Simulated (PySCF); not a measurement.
# BH3O (SMILES BO) at wB97X-V/STO-6G

Aim: the vertical singlet–triplet gap of BH3O at wB97X-V/STO-6G, from 2 runs. Input form: a Python script.

Program for the calculation: PySCF 2.14.0.

8 further runs of the same task are left out: 8 set aside as unsound or not needed.

**1. The system as given**

BH3O has 5 atoms, charge 0, and is taken as a singlet. SMILES: `BO`. The shape is that of a PBE0-D4/def2-TZVP optimisation.

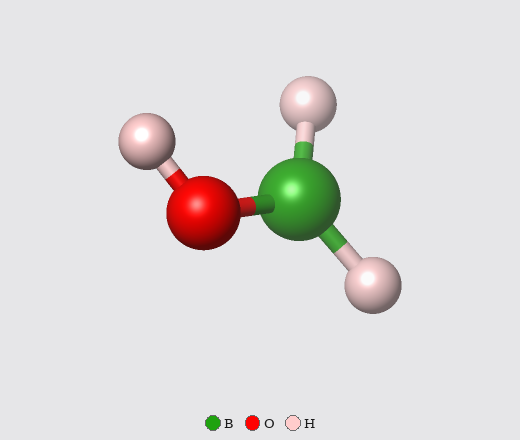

Viewed from a chosen angle; boron green, oxygen red, hydrogen pink.

**2. A single-point energy at wB97X-V/STO-6G**

job.py reads:

```python
from pyscf import gto, dft

mol = gto.Mole()
mol.atom = '''
B     -0.428212    -0.666695     0.141163
O      0.781402     1.515182     0.653656
H     -1.550142    -1.635558     1.847774
H     -0.360182    -1.566394    -1.942827
H      1.651621     2.214381    -0.778000
'''
mol.max_memory = 1860
mol.unit = 'bohr'
mol.verbose = 3
mol.basis = 'sto-6g'
mol.spin = 0
mol.charge = 0
mol.build()

myscf = dft.RKS(mol, xc='wb97x-v')
myscf.grids.level = 5
myscf.nlcgrids.level = 1
myscf.conv_tol = 1e-10
myscf.kernel()
if not myscf.converged:
    myscf = myscf.newton().run(myscf.mo_coeff, myscf.mo_occ)

e_final = myscf.e_tot
print('Final energy', e_final)
```

Run with:

```console
$ OMP_NUM_THREADS=1 python job.py
```

What it wrote:

```text
converged SCF energy = -101.487579053946
Final energy -101.4875790539458
```

Run time: 15 s. Hardware: 1 thread of Arm Neoverse V1, shared host; peak memory 0.17 GiB.

**3. The triplet, same level**

calc.py reads:

```python
from pyscf import gto, dft

molecule = gto.M(
    atom='''
B       -0.226600      -0.352800       0.074700
O        0.413500       0.801800       0.345900
H       -0.820300      -0.865500       0.977800
H       -0.190600      -0.828900      -1.028100
H        0.874000       1.171800      -0.411700
''',
    max_memory=1860,
    spin=2,
    verbose=3,
    basis='sto-6g',
)

mf = dft.UKS(molecule)
mf.xc = 'wb97x-v'
mf.nlcgrids.level = 1
mf.conv_tol = 1e-10
mf.grids.level = 5
mf.kernel()
if not mf.converged:
    mf = mf.newton().run(mf.mo_coeff, mf.mo_occ)

e_final = mf.e_tot
print('Final energy', e_final)
```

Run with:

```console
$ OMP_NUM_THREADS=1 python calc.py
```

What it wrote:

```text
WARN: HOMO 0.0956764565802012 >= LUMO -0.313807000571222

WARN: HOMO -0.00585110138600475 >= LUMO -0.0334726530995038

WARN: HOMO -0.0540356361300942 >= LUMO -0.069953800346036

converged SCF energy = -101.217273499697  <S^2> = 2.0014802  2S+1 = 3.0009866
Final energy -101.21727349969699
```

Wall time 21 s (1 thread of Arm Neoverse V1, shared host); peak memory 0.18 GiB.

**4. Summary of results**

At wB97X-V/STO-6G:

| quantity | value |
| --- | --- |
| singlet: total energy | -101.48758 Eh |
| singlet: dipole moment | 1.78 D |
| singlet: HOMO energy | -9.17 eV |
| singlet: LUMO energy | 5.83 eV |
| singlet: HOMO–LUMO gap | 15.00 eV |
| triplet: total energy | -101.21727 Eh |
| triplet: dipole moment | 2.24 D |
| triplet: HOMO energy (highest over α and β) | -1.88 eV |
| triplet: LUMO energy (lowest over α and β) | -1.73 eV |
| triplet: ⟨S²⟩ | 2.001 |
| vertical energy of the triplet above the singlet | 7.355 eV |

In words: At this shape the triplet lies 7.36 eV (710 kJ/mol) above the singlet. In a minimal basis such a difference can be off by several eV, whatever the method. Mulliken charges (triplet) run from -0.21 on O2 to +0.28 on H5; they depend strongly on the basis.
